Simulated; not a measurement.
**Mg started in the widest void in zincblende ZnS, 65 atoms, charge +2**

Wanted: path and barrier of the jump (PBEsol and HSE06).

Method: density functional theory, PAW datasets, plane waves.

## 1. Starting point

65 atoms (32 Zn, 32 S, 1 Mg); a = 10.713 Å, b = 10.713 Å, c = 10.713 Å, α = 90.00°, β = 90.00°, γ = 90.00°. All atoms were shaken off their sites by about 0.02 Å along each axis. Defect site 1: (0.500, 0.500, 0.750).

Steps to follow: (2) PBEsol relaxation at the single k point (¼, ¼, ¼), on 1 × NVIDIA GB200 with 8 threads of Arm Neoverse-V2; (3) HSE06 single point at the single k point (¼, ¼, ¼), on 1 × NVIDIA GB200 with 8 threads of Arm Neoverse-V2; (4) PBEsol band at the single k point (¼, ¼, ¼), on 1 × NVIDIA GB200 with 8 threads of Arm Neoverse-V2; (5) HSE06 single point at the single k point (¼, ¼, ¼), on 1 × NVIDIA GB200 with 8 threads of Arm Neoverse-V2.

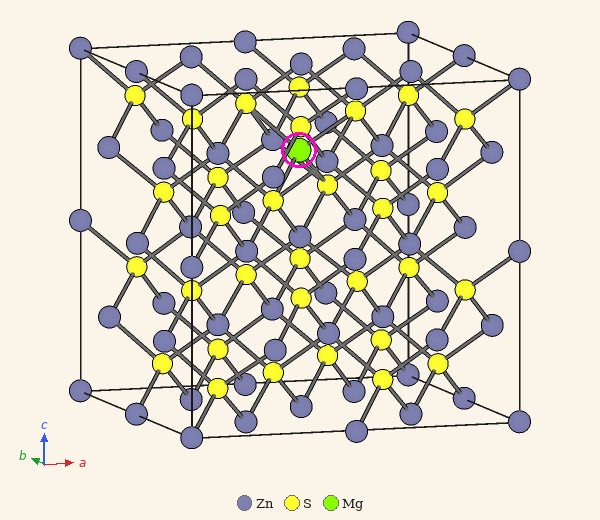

The starting cell, seen slightly off an axis (zinc blue, sulfur yellow, magnesium green). Rings mark the defect. Atoms on faces are repeated.

## 2. PBEsol relaxation in the fixed cell

File in.yaml:

```yaml
crystal:
  lattice:
    - [10.712536, 0.000000, 0.000000]
    - [0.000000, 10.712536, 0.000000]
    - [0.000000, 0.000000, 10.712536]
  atoms:
    - { symbol: Zn, position: [0.998481, 0.998323, 0.002065] }
    - { symbol: Zn, position: [0.999652, 0.001022, 0.498956] }
    - { symbol: Zn, position: [0.000729, 0.501773, 0.001742] }
    - { symbol: Zn, position: [0.002551, 0.498307, 0.500947] }
    - { symbol: Zn, position: [0.501642, 0.998900, 0.997117] }
    - { symbol: Zn, position: [0.497469, 0.001000, 0.499201] }
    - { symbol: Zn, position: [0.502750, 0.499471, 0.000886] }
    - { symbol: Zn, position: [0.499650, 0.501454, 0.496323] }
    - { symbol: Zn, position: [0.249839, 0.250746, 0.002011] }
    - { symbol: Zn, position: [0.250452, 0.246600, 0.500674] }
    - { symbol: Zn, position: [0.252248, 0.750039, 0.998937] }
    - { symbol: Zn, position: [0.250281, 0.750197, 0.502939] }
    - { symbol: Zn, position: [0.752798, 0.249958, 0.001390] }
    - { symbol: Zn, position: [0.748570, 0.249015, 0.498117] }
    - { symbol: Zn, position: [0.749480, 0.751118, 0.999155] }
    - { symbol: Zn, position: [0.752814, 0.753036, 0.500503] }
    - { symbol: Zn, position: [0.253395, 0.998893, 0.245570] }
    - { symbol: Zn, position: [0.248272, 0.000389, 0.750684] }
    - { symbol: Zn, position: [0.248826, 0.500432, 0.251408] }
    - { symbol: Zn, position: [0.249631, 0.502165, 0.751425] }
    - { symbol: Zn, position: [0.748278, 0.001606, 0.252393] }
    - { symbol: Zn, position: [0.749630, 0.002923, 0.749765] }
    - { symbol: Zn, position: [0.751997, 0.500808, 0.251258] }
    - { symbol: Zn, position: [0.750006, 0.501528, 0.750947] }
    - { symbol: Zn, position: [0.001469, 0.251898, 0.248747] }
    - { symbol: Zn, position: [0.000238, 0.252102, 0.753773] }
    - { symbol: Zn, position: [0.002541, 0.748426, 0.251369] }
    - { symbol: Zn, position: [0.999171, 0.745841, 0.746765] }
    - { symbol: Zn, position: [0.501011, 0.249392, 0.248957] }
    - { symbol: Zn, position: [0.497549, 0.252734, 0.750516] }
    - { symbol: Zn, position: [0.500628, 0.753256, 0.250754] }
    - { symbol: Zn, position: [0.501391, 0.752780, 0.745541] }
    - { symbol: S, position: [0.120855, 0.124431, 0.122900] }
    - { symbol: S, position: [0.129814, 0.126040, 0.626943] }
    - { symbol: S, position: [0.122342, 0.626348, 0.126390] }
    - { symbol: S, position: [0.125699, 0.624920, 0.627022] }
    - { symbol: S, position: [0.623958, 0.123927, 0.125523] }
    - { symbol: S, position: [0.624820, 0.126192, 0.624899] }
    - { symbol: S, position: [0.625477, 0.624306, 0.127097] }
    - { symbol: S, position: [0.625562, 0.624090, 0.624979] }
    - { symbol: S, position: [0.374820, 0.373606, 0.123561] }
    - { symbol: S, position: [0.374899, 0.374523, 0.624852] }
    - { symbol: S, position: [0.375609, 0.872248, 0.123174] }
    - { symbol: S, position: [0.375139, 0.871988, 0.624701] }
    - { symbol: S, position: [0.877908, 0.374342, 0.125501] }
    - { symbol: S, position: [0.876570, 0.375756, 0.624902] }
    - { symbol: S, position: [0.874446, 0.875087, 0.126884] }
    - { symbol: S, position: [0.873437, 0.873558, 0.621243] }
    - { symbol: S, position: [0.375399, 0.124943, 0.374601] }
    - { symbol: S, position: [0.373818, 0.123095, 0.875396] }
    - { symbol: S, position: [0.377118, 0.623891, 0.374846] }
    - { symbol: S, position: [0.375823, 0.623583, 0.874342] }
    - { symbol: S, position: [0.875260, 0.123415, 0.375577] }
    - { symbol: S, position: [0.873990, 0.122944, 0.874172] }
    - { symbol: S, position: [0.874636, 0.625523, 0.372151] }
    - { symbol: S, position: [0.873296, 0.627128, 0.874613] }
    - { symbol: S, position: [0.125677, 0.373077, 0.374093] }
    - { symbol: S, position: [0.127983, 0.372257, 0.875434] }
    - { symbol: S, position: [0.128072, 0.872968, 0.375160] }
    - { symbol: S, position: [0.123645, 0.875497, 0.874736] }
    - { symbol: S, position: [0.630826, 0.373334, 0.377829] }
    - { symbol: S, position: [0.626531, 0.376398, 0.875127] }
    - { symbol: S, position: [0.627032, 0.875486, 0.375794] }
    - { symbol: S, position: [0.624606, 0.876412, 0.876014] }
    - { symbol: Mg, position: [0.496404, 0.501225, 0.749209] }
  symmetry: { detect: false }
kpoints:
  mp_grid: { grid: [1, 1, 1], shift: [0.25, 0.25, 0.25] }
hamiltonian:
  xc: pbesol
total_charge: 2
scf:
  occupations: { method: fermi_dirac, width: 0.01 }
relax:
  f_tol: 0.03
  max_steps: 80
  escape_saddle: false
  adjacent_minimum: "off"
output:
  forces: true
  eigenvalues: true
  populations: true
  charged_corrections: { epsilon: 8.3 }
```

Launch:

```
$ dft run in.yaml --threads 8 --pin off --max-ram 118750MiB --runs-dir r --events-out ev --progress --plain --backend cuda --devices 0, --max-vram 170GiB
```

Only the run's report was kept, not its log:

```csv
item,value
plane waves,23871
k points,1
bands,357
electrons,584
SCF iterations of the last step,8
free energy (eV),-135284.4735
E at zero smearing (eV),-135284.4735
Fermi energy (eV),7.525
largest force (eV/Å),0.032 on atom 16
monopole term (eV),0.919
```

Wall time 3.6 s (1 × NVIDIA GB200 with 8 threads of Arm Neoverse-V2, shared host); peak host memory 1.9 GiB.

The walk:

| accepted step | energy change (eV) | largest force component (eV/Å) | SCF cycles |
| --- | --- | --- | --- |
| 1 | 0.000 | 1.763 | 8 |
| 2 | -0.891 | 0.912 | 5 |
| 3 | -1.227 | 0.078 | 6 |
| 4 | -1.237 | 0.022 | 8 |

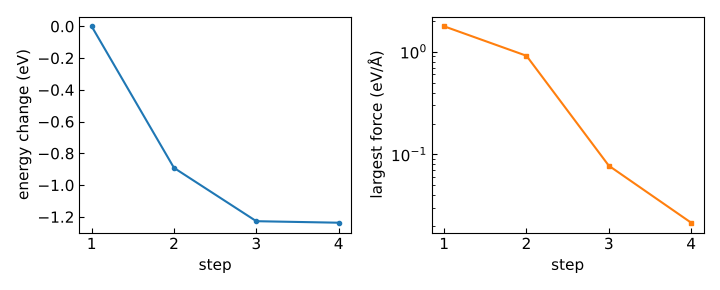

Energy and largest force component along the relaxation.

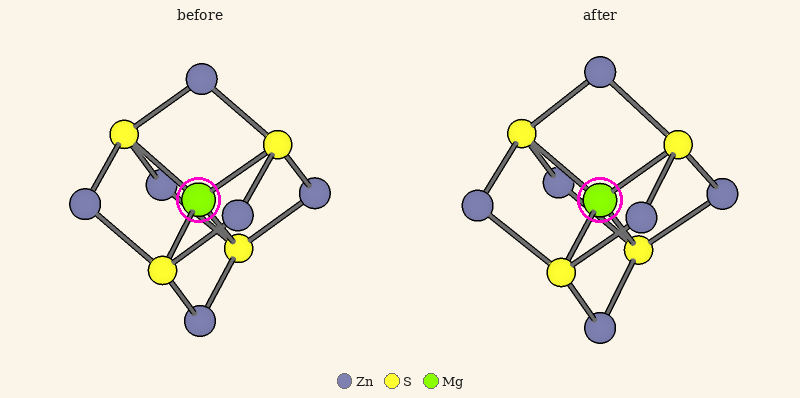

The atoms within about 4 Å of the defect, before and after. The placed atom is ringed.

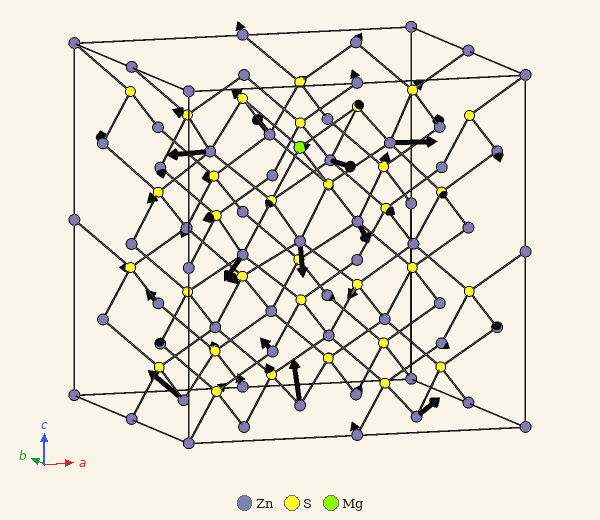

The relaxed cell; black arrows show the larger shifts of the atoms, drawn 8 times longer.

Neighbours of the placed atom Mg65, before and after:

```csv
atom,before (Å),after (Å),own shift (Å)
S40,2.328,2.360,0.047
S52,2.277,2.360,0.056
S62,2.356,2.362,0.047
S42,2.305,2.367,0.043
Zn8,2.709,2.854,0.141
Zn30,2.662,2.854,0.207
Zn20,2.644,2.855,0.171
Zn24,2.717,2.859,0.185
```

Top filled level 6.025 eV, lowest empty level 9.018 eV: 2.99 eV apart at the single k point (¼, ¼, ¼).

## 3. HSE06 single point

File in.yaml:

```yaml
crystal:
  lattice:
    - [10.712536, 0.000000, 0.000000]
    - [0.000000, 10.712536, 0.000000]
    - [0.000000, 0.000000, 10.712536]
  atoms:
    - { symbol: Zn, position: [0.000458, 0.999888, 0.000971] }
    - { symbol: Zn, position: [0.000502, 0.000089, 0.499024] }
    - { symbol: Zn, position: [0.000653, 0.500042, 0.001660] }
    - { symbol: Zn, position: [0.000359, 0.499684, 0.498759] }
    - { symbol: Zn, position: [0.500517, 0.000126, 0.001331] }
    - { symbol: Zn, position: [0.500285, 0.999915, 0.498604] }
    - { symbol: Zn, position: [0.500732, 0.499779, 0.016868] }
    - { symbol: Zn, position: [0.500664, 0.500209, 0.483248] }
    - { symbol: Zn, position: [0.249055, 0.248499, 0.001575] }
    - { symbol: Zn, position: [0.242570, 0.241889, 0.492091] }
    - { symbol: Zn, position: [0.242490, 0.758217, 0.008299] }
    - { symbol: Zn, position: [0.249077, 0.751401, 0.498897] }
    - { symbol: Zn, position: [0.758922, 0.241795, 0.008421] }
    - { symbol: Zn, position: [0.751740, 0.248535, 0.498756] }
    - { symbol: Zn, position: [0.752183, 0.751664, 0.001891] }
    - { symbol: Zn, position: [0.759235, 0.758722, 0.491545] }
    - { symbol: Zn, position: [0.249468, 0.999915, 0.250047] }
    - { symbol: Zn, position: [0.248766, 0.000129, 0.750201] }
    - { symbol: Zn, position: [0.248933, 0.499877, 0.250297] }
    - { symbol: Zn, position: [0.233780, 0.500562, 0.750649] }
    - { symbol: Zn, position: [0.751178, 0.000179, 0.250183] }
    - { symbol: Zn, position: [0.751919, 0.000535, 0.750096] }
    - { symbol: Zn, position: [0.751892, 0.500175, 0.250327] }
    - { symbol: Zn, position: [0.767212, 0.500335, 0.750361] }
    - { symbol: Zn, position: [0.000438, 0.249077, 0.249994] }
    - { symbol: Zn, position: [0.000583, 0.248804, 0.749937] }
    - { symbol: Zn, position: [0.000743, 0.750807, 0.250094] }
    - { symbol: Zn, position: [0.000552, 0.751516, 0.750008] }
    - { symbol: Zn, position: [0.500359, 0.248548, 0.249972] }
    - { symbol: Zn, position: [0.500142, 0.233602, 0.749901] }
    - { symbol: Zn, position: [0.500411, 0.751395, 0.250113] }
    - { symbol: Zn, position: [0.500965, 0.767084, 0.749873] }
    - { symbol: S, position: [0.124813, 0.124410, 0.125219] }
    - { symbol: S, position: [0.124445, 0.124120, 0.625382] }
    - { symbol: S, position: [0.124683, 0.624334, 0.125635] }
    - { symbol: S, position: [0.122633, 0.626927, 0.622561] }
    - { symbol: S, position: [0.624699, 0.124174, 0.125512] }
    - { symbol: S, position: [0.627247, 0.122330, 0.622573] }
    - { symbol: S, position: [0.627664, 0.627258, 0.127476] }
    - { symbol: S, position: [0.627546, 0.627121, 0.622433] }
    - { symbol: S, position: [0.372911, 0.372628, 0.127299] }
    - { symbol: S, position: [0.372559, 0.372442, 0.622356] }
    - { symbol: S, position: [0.375980, 0.875736, 0.125660] }
    - { symbol: S, position: [0.372848, 0.877301, 0.622779] }
    - { symbol: S, position: [0.876032, 0.375656, 0.125766] }
    - { symbol: S, position: [0.877403, 0.372572, 0.622731] }
    - { symbol: S, position: [0.875794, 0.875371, 0.125627] }
    - { symbol: S, position: [0.876098, 0.875886, 0.625617] }
    - { symbol: S, position: [0.375767, 0.124007, 0.374025] }
    - { symbol: S, position: [0.372894, 0.122366, 0.877034] }
    - { symbol: S, position: [0.372887, 0.627107, 0.372388] }
    - { symbol: S, position: [0.373150, 0.627105, 0.877093] }
    - { symbol: S, position: [0.875516, 0.124511, 0.374547] }
    - { symbol: S, position: [0.876209, 0.124200, 0.874379] }
    - { symbol: S, position: [0.876186, 0.624289, 0.374161] }
    - { symbol: S, position: [0.877940, 0.627363, 0.877454] }
    - { symbol: S, position: [0.124397, 0.375239, 0.374131] }
    - { symbol: S, position: [0.122836, 0.372528, 0.877099] }
    - { symbol: S, position: [0.124945, 0.875187, 0.374599] }
    - { symbol: S, position: [0.124490, 0.875482, 0.874448] }
    - { symbol: S, position: [0.627392, 0.372474, 0.372330] }
    - { symbol: S, position: [0.627289, 0.372469, 0.877002] }
    - { symbol: S, position: [0.624687, 0.875545, 0.374148] }
    - { symbol: S, position: [0.627900, 0.877501, 0.877364] }
    - { symbol: Mg, position: [0.500285, 0.500038, 0.749682] }
  symmetry: { detect: false }
kpoints:
  mp_grid: { grid: [1, 1, 1], shift: [0.25, 0.25, 0.25] }
hamiltonian:
  xc: hse06
total_charge: 2
scf:
  occupations: { method: fermi_dirac, width: 0.01 }
output:
  forces: true
  eigenvalues: true
  populations: true
  charged_corrections: { epsilon: 8.3 }
  eigenstates: { kpoints: [[0.25, 0.25, 0.25]], e_range: [-6.0, 6.0], localisation: true }
```

Launch:

```
$ dft run in.yaml --threads 8 --pin off --max-ram 118750MiB --runs-dir r --events-out ev --progress --plain --backend cuda --devices 0, --max-vram 170GiB
```

The log of this run was not kept. Its report gave:

```csv
item,value
plane waves,23871
k points,1
bands,357
electrons,584
SCF iterations,21
outer exchange loops,2
free energy (eV),-137086.7612
E at zero smearing (eV),-137086.7612
Fermi energy (eV),7.543
largest force (eV/Å),0.251 on atom 42
monopole term (eV),0.919
```

Wall time 22 s (1 × NVIDIA GB200 with 8 threads of Arm Neoverse-V2, shared host); peak host memory 4.1 GiB.

Spacing of the frontier levels at the single k point (¼, ¼, ¼): 4.33 eV (5.375 to 9.704 eV).

Frontier states and how far they spread:

```
level (eV)  spin  filling  atoms sharing it  main element  its share  largest atom
     -0.40  both     2.00              35.5             S       0.77             –
     -0.40  both     2.00              35.5             S       0.77             –
     -0.36  both     2.00              41.0             S       0.77             –
      0.00  both     2.00              46.3             S       0.78             –
      0.00  both     2.00              46.3             S       0.78             –
      4.33  both     0.00              49.6            Zn       0.50             –
      4.68  both     0.00              40.9            Zn       0.53             –
      4.80  both     0.00              45.8            Zn       0.55             –
```

The largest force by HSE06 is 0.25 eV/Å, on S42: the geometry is not this level's minimum.

## 4. Elastic band between the two sites

Changes to in.yaml since step 3:

```diff
@@ -75,3 +75,3 @@
 hamiltonian:
-  xc: hse06
+  xc: pbesol
 total_charge: 2
@@ -79,7 +79,72 @@
   occupations: { method: fermi_dirac, width: 0.01 }
-output:
-  forces: true
-  eigenvalues: true
-  populations: true
-  charged_corrections: { epsilon: 8.3 }
-  eigenstates: { kpoints: [[0.25, 0.25, 0.25]], e_range: [-6.0, 6.0], localisation: true }
+neb:
+  images: 5
+  f_tol: 0.06
+  max_iterations: 90
+  relax_end_points: true
+  final_atoms:
+    - { symbol: Zn, position: [0.000458, 0.999888, 0.000971] }
+    - { symbol: Zn, position: [0.000502, 0.000089, 0.499024] }
+    - { symbol: Zn, position: [0.000653, 0.500042, 0.001660] }
+    - { symbol: Zn, position: [0.000359, 0.499684, 0.498759] }
+    - { symbol: Zn, position: [0.500517, 0.000126, 0.001331] }
+    - { symbol: Zn, position: [0.500285, 0.999915, 0.498604] }
+    - { symbol: Zn, position: [0.500732, 0.499779, 0.016868] }
+    - { symbol: Zn, position: [0.500664, 0.500209, 0.483248] }
+    - { symbol: Zn, position: [0.249055, 0.248499, 0.001575] }
+    - { symbol: Zn, position: [0.242570, 0.241889, 0.492091] }
+    - { symbol: Zn, position: [0.242490, 0.758217, 0.008299] }
+    - { symbol: Zn, position: [0.249077, 0.751401, 0.498897] }
+    - { symbol: Zn, position: [0.758922, 0.241795, 0.008421] }
+    - { symbol: Zn, position: [0.751740, 0.248535, 0.498756] }
+    - { symbol: Zn, position: [0.752183, 0.751664, 0.001891] }
+    - { symbol: Zn, position: [0.759235, 0.758722, 0.491545] }
+    - { symbol: Zn, position: [0.249468, 0.999915, 0.250047] }
+    - { symbol: Zn, position: [0.248766, 0.000129, 0.750201] }
+    - { symbol: Zn, position: [0.248933, 0.499877, 0.250297] }
+    - { symbol: Zn, position: [0.233780, 0.500562, 0.750649] }
+    - { symbol: Zn, position: [0.751178, 0.000179, 0.250183] }
+    - { symbol: Zn, position: [0.751919, 0.000535, 0.750096] }
+    - { symbol: Zn, position: [0.751892, 0.500175, 0.250327] }
+    - { symbol: Zn, position: [0.767212, 0.500335, 0.750361] }
+    - { symbol: Zn, position: [0.000438, 0.249077, 0.249994] }
+    - { symbol: Zn, position: [0.000583, 0.248804, 0.749937] }
+    - { symbol: Zn, position: [0.000743, 0.750807, 0.250094] }
+    - { symbol: Zn, position: [0.000552, 0.751516, 0.750008] }
+    - { symbol: Zn, position: [0.500359, 0.248548, 0.249972] }
+    - { symbol: Zn, position: [0.500142, 0.233602, 0.749901] }
+    - { symbol: Zn, position: [0.500411, 0.751395, 0.250113] }
+    - { symbol: Zn, position: [0.500965, 0.767084, 0.749873] }
+    - { symbol: S, position: [0.124813, 0.124410, 0.125219] }
+    - { symbol: S, position: [0.124445, 0.124120, 0.625382] }
+    - { symbol: S, position: [0.124683, 0.624334, 0.125635] }
+    - { symbol: S, position: [0.122633, 0.626927, 0.622561] }
+    - { symbol: S, position: [0.624699, 0.124174, 0.125512] }
+    - { symbol: S, position: [0.627247, 0.122330, 0.622573] }
+    - { symbol: S, position: [0.627664, 0.627258, 0.127476] }
+    - { symbol: S, position: [0.627546, 0.627121, 0.622433] }
+    - { symbol: S, position: [0.372911, 0.372628, 0.127299] }
+    - { symbol: S, position: [0.372559, 0.372442, 0.622356] }
+    - { symbol: S, position: [0.375980, 0.875736, 0.125660] }
+    - { symbol: S, position: [0.372848, 0.877301, 0.622779] }
+    - { symbol: S, position: [0.876032, 0.375656, 0.125766] }
+    - { symbol: S, position: [0.877403, 0.372572, 0.622731] }
+    - { symbol: S, position: [0.875794, 0.875371, 0.125627] }
+    - { symbol: S, position: [0.876098, 0.875886, 0.625617] }
+    - { symbol: S, position: [0.375767, 0.124007, 0.374025] }
+    - { symbol: S, position: [0.372894, 0.122366, 0.877034] }
+    - { symbol: S, position: [0.372887, 0.627107, 0.372388] }
+    - { symbol: S, position: [0.373150, 0.627105, 0.877093] }
+    - { symbol: S, position: [0.875516, 0.124511, 0.374547] }
+    - { symbol: S, position: [0.876209, 0.124200, 0.874379] }
+    - { symbol: S, position: [0.876186, 0.624289, 0.374161] }
+    - { symbol: S, position: [0.877940, 0.627363, 0.877454] }
+    - { symbol: S, position: [0.124397, 0.375239, 0.374131] }
+    - { symbol: S, position: [0.122836, 0.372528, 0.877099] }
+    - { symbol: S, position: [0.124945, 0.875187, 0.374599] }
+    - { symbol: S, position: [0.124490, 0.875482, 0.874448] }
+    - { symbol: S, position: [0.627392, 0.372474, 0.372330] }
+    - { symbol: S, position: [0.627289, 0.372469, 0.877002] }
+    - { symbol: S, position: [0.624687, 0.875545, 0.374148] }
+    - { symbol: S, position: [0.627900, 0.877501, 0.877364] }
+    - { symbol: Mg, position: [0.625285, 0.625038, 0.874682] }
```

Launch:

```
$ dft run in.yaml --threads 8 --pin off --max-ram 118750MiB --runs-dir r --events-out ev --progress --plain --backend cuda --devices 0, --max-vram 170GiB
```

From the report of the run (the log itself wasn't saved):

```csv
item,value
plane waves,23871
k points,1
bands,357
electrons,584
SCF iterations of the last step,6
free energy (eV),-135283.6481
E at zero smearing (eV),-135283.6481
Fermi energy (eV),7.463
largest force (eV/Å),0.005 on atom 24
```

It took 27 s on 1 × NVIDIA GB200 with 8 threads of Arm Neoverse-V2, shared host; peak host memory 2.7 GiB.

The converged band, image by image:

```csv
image,path (Å),energy (eV),Mg65: x,y,z (Å)
0,0.00,0.000,5.360,5.356,8.034
1,0.47,0.141,5.514,5.510,8.188
2,0.94,0.590,5.758,5.753,8.432
3,1.41,0.826,6.019,6.014,8.693
4,1.88,0.620,6.277,6.273,8.951
5,2.35,0.236,6.517,6.513,9.191
6,2.82,0.074,6.697,6.693,9.372
```

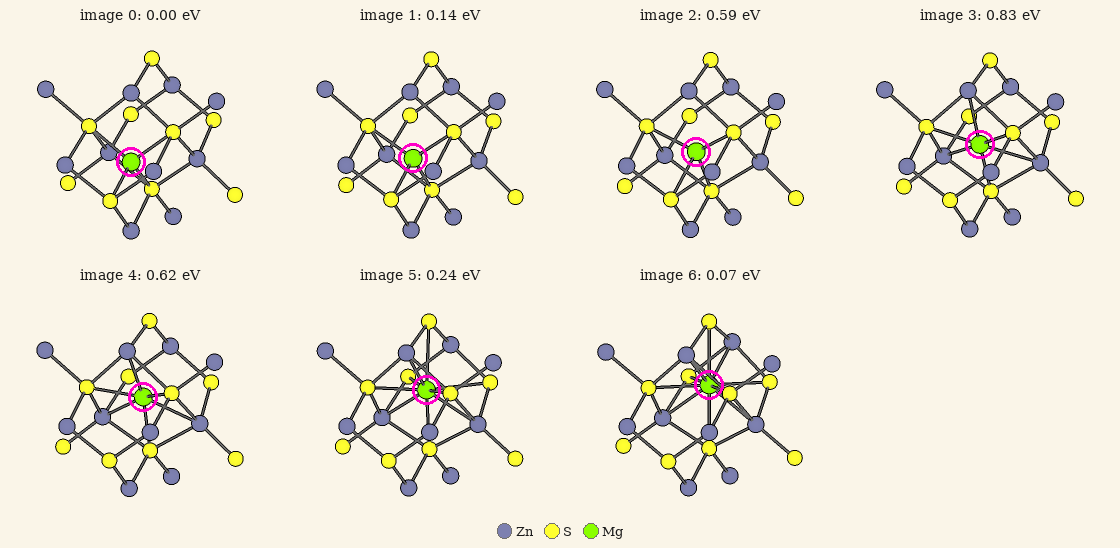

The atoms about the path in each image; Mg65 is ringed.

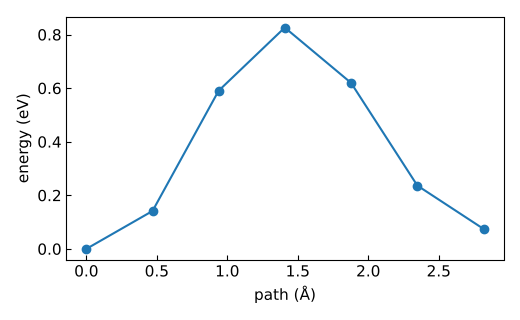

Energy along the path.

At the highest image the nearest atoms to Mg65 are S52 at 2.31 Å, S40 at 2.31 Å, S62 at 2.31 Å, Zn32 at 2.61 Å, Zn7 at 2.61 Å.

The barrier read from these images is 0.83 eV, at the single k point (¼, ¼, ¼) in a cell of 65 atoms; the order of the top was left open.

(Continued in part 2 of 2.)
